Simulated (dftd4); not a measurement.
**Dispersion calculation, with input and output: CH₁₀AlBSi₂**

The run: dispersion calculation of CH₁₀AlBSi₂, SMILES [SiH3]C[BH][AlH][SiH3]. Method and program: D4 (wb97x) (dftd4 4.2.0).

The geometry: force field.

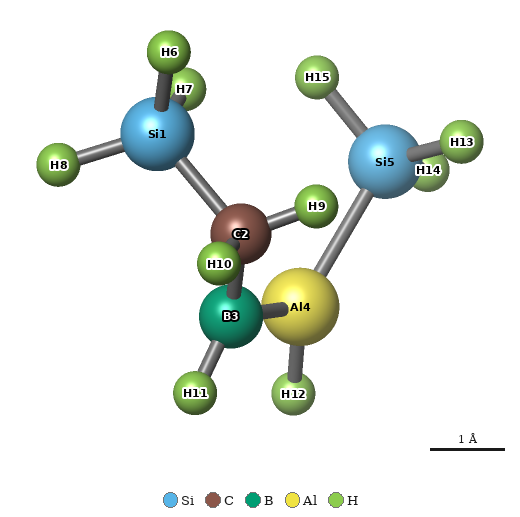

**Figure 1.** The input geometry (ball-and-stick view, seen at a tilt; atoms are numbered from 1 in the order of the input). Sticks mark near contacts.

Key numbers

| quantity | value |
| --- | --- |
| outcome | converged |
| dispersion energy | −0.032812 hartree |
| largest force | 0.136 eV/Å |
| hardware | 1 thread of Intel Xeon (Sapphire Rapids), 192 GiB of memory available, shared host |
| peak memory | 0.07 GiB |

The input (geo.gen)
```
15 C
Si C B Al H
   1  1     -0.416700      0.558800      2.023200
   2  2      1.138000      0.079200      1.209400
   3  3      0.917900     -1.285600      0.411900
   4  4      0.087600     -1.335200     -1.424600
   5  1     -0.844400      0.631600     -2.381600
   6  5     -0.260600      1.884900      2.729900
   7  5     -1.474400      0.792100      0.990000
   8  5     -0.860700     -0.415700      2.953200
   9  5      1.489200      0.888300      0.552200
  10  5      1.906600     -0.054200      2.027600
  11  5      1.479700     -2.263200      0.835800
  12  5     -0.038800     -2.708000     -2.220800
  13  5      0.184200      1.658500     -2.482000
  14  5     -1.407100      0.363000     -3.685500
  15  5     -1.922400      1.154700     -1.509300
```

Launch command:
```bash
dftd4 geo.gen --func wb97x --grad --property --json
```

What the program printed
```
dftd4 version 4.2.0

Rational (Becke-Johnson) damping: wb97x-D4-ATM
---------------------
  s6         1.0000
  s8         0.5093
  s9         1.0000
  a1         0.0662
  a2         5.4487
 alp        16.0000
--------------------

Atomic data, radii in Ångström:
------------------------------------------------------
   Z          R(cov)      r4/r2   hardness         EN
------------------------------------------------------
  14 Si       1.3867     2.5839     0.3054     1.9000
   6 C        1.0000     1.6431     0.4220     2.5500
   5 B        1.0267     1.9286     0.3395     2.0400
  13 Al       1.5067     2.9910     0.2635     1.6100
   1 H        0.4267     1.0622     0.4726     2.2000
------------------------------------------------------

Atomic reference systems (in atomic units):
----------------------------------------------------------------------------
   Z        #      CN     q+Z       C6(AA)   #      CN     q+Z       C6(AA)
----------------------------------------------------------------------------
  14 Si     1  0.0000 14.0000     321.4498   2  0.8915 14.0165     270.4983
            3  1.8234 13.9936     236.2774   4  2.8003 13.9692     228.3542
            5  3.6668 13.9341     158.2713
   6 C      1  0.0000  6.0000      49.3833   2  0.9189  5.8288      52.1688
            3  1.9079  5.8579      35.6972   4  2.8312  5.7775      35.8445
            5  3.7487  5.7435      28.6317   6  2.9183  5.8956      32.2504
            7  0.8556  6.2103      25.6194
   5 B      1  0.0000  5.0000     108.2943   2  0.9302  4.8954      83.5174
            3  1.8632  4.7985      66.2710   4  2.7915  4.7178      46.1170
            5  4.4133  4.6596      44.5254
  13 Al     1  0.0000 13.0000     552.5530   2  0.8657 13.0371     439.2396
            3  1.7326 13.0508     252.6789   4  2.6154 13.0529     148.1048
   1 H      1  0.0000  1.0000       7.6362   2  0.8942  1.0000       3.0374
----------------------------------------------------------------------------

Atomic properties (in atomic units):
----------------------------------------------------------------------------
     #    Z              CN          q      C6(AA)        C8(AA)   alpha(0)
----------------------------------------------------------------------------
     1   14 Si       3.6672    -0.0105    156.6674    11205.8929    23.1511
     2    6 C        3.6226    -0.2046     27.9178      807.4324     7.6957
     3    5 B        2.7733    -0.3101     47.3946     1888.5038    11.2261
     4   13 Al       2.6876     0.1735    144.2371    13823.8227    23.4142
     5   14 Si       3.6666    -0.0808    159.5872    11414.7366    23.3662
     6    1 H        0.9014     0.0265      2.6414       31.9305     2.5428
     7    1 H        0.9073     0.0319      2.5638       30.9916     2.5048
     8    1 H        0.9276     0.0374      2.4835       30.0217     2.4643
     9    1 H        0.9234     0.0860      1.9188       23.1952     2.1663
    10    1 H        0.9176     0.0864      1.9151       23.1506     2.1644
    11    1 H        0.9243     0.0802      1.9768       23.8967     2.1987
    12    1 H        0.8692     0.0010      3.0576       36.9608     2.7383
    13    1 H        0.9200     0.0297      2.5909       31.3193     2.5174
    14    1 H        0.9227     0.0258      2.6480       32.0095     2.5448
    15    1 H        0.9127     0.0276      2.6231       31.7094     2.5334
----------------------------------------------------------------------------

Molecular properties (in atomic units):
----------------------------------------
 molecular C6                4172.0596
 molecular C8              206496.0842
----------------------------------------

Dispersion energy:      -3.2812373682652E-02 Eh

Gradient norm:           4.8320852663022E-03 Eh/a0
--------------------------------------------------
     #    Z           dE/dx      dE/dy      dE/dz
--------------------------------------------------
     1   14 Si   -9.519E-04  1.220E-03  2.069E-03
     2    6 C     8.127E-04  2.660E-04  7.207E-04
     3    5 B     9.968E-04 -1.059E-03  1.667E-04
     4   13 Al    2.196E-04 -2.164E-03 -1.497E-03
     5   14 Si   -9.036E-04  1.333E-03 -1.725E-03
     6    1 H    -7.216E-05  6.620E-05  7.208E-05
     7    1 H    -2.254E-04  1.587E-04  3.462E-04
     8    1 H    -1.426E-04  5.823E-06  1.736E-04
     9    1 H     2.629E-04  1.244E-04  1.467E-04
    10    1 H     1.282E-04  2.962E-05  1.439E-05
    11    1 H     1.581E-04 -2.203E-04  8.746E-05
    12    1 H     3.674E-06 -2.524E-04 -1.021E-04
    13    1 H    -1.167E-05  2.104E-04 -1.563E-04
    14    1 H    -9.460E-05  1.074E-04 -1.421E-04
    15    1 H    -1.801E-04  1.749E-04 -1.749E-04
--------------------------------------------------

Virial:
--------------------------------------------------
      component           x          y          z
--------------------------------------------------
          x       9.146E-03 -6.182E-03  3.107E-03
          y      -6.182E-03  1.497E-02  3.668E-03
          z       3.107E-03  3.668E-03  2.646E-02
--------------------------------------------------

[Info] Dispersion energy written to .EDISP
[Info] Dispersion results written to 'dftd4.txt'
[Info] JSON dump of results written to 'dftd4.json'
```

The dftd4 run behind this (15 atoms in its input) took 0.02 s (wall time) on one thread of Intel Xeon Platinum 8488C (Sapphire Rapids). The machine was shared with other jobs, which can slow a run.
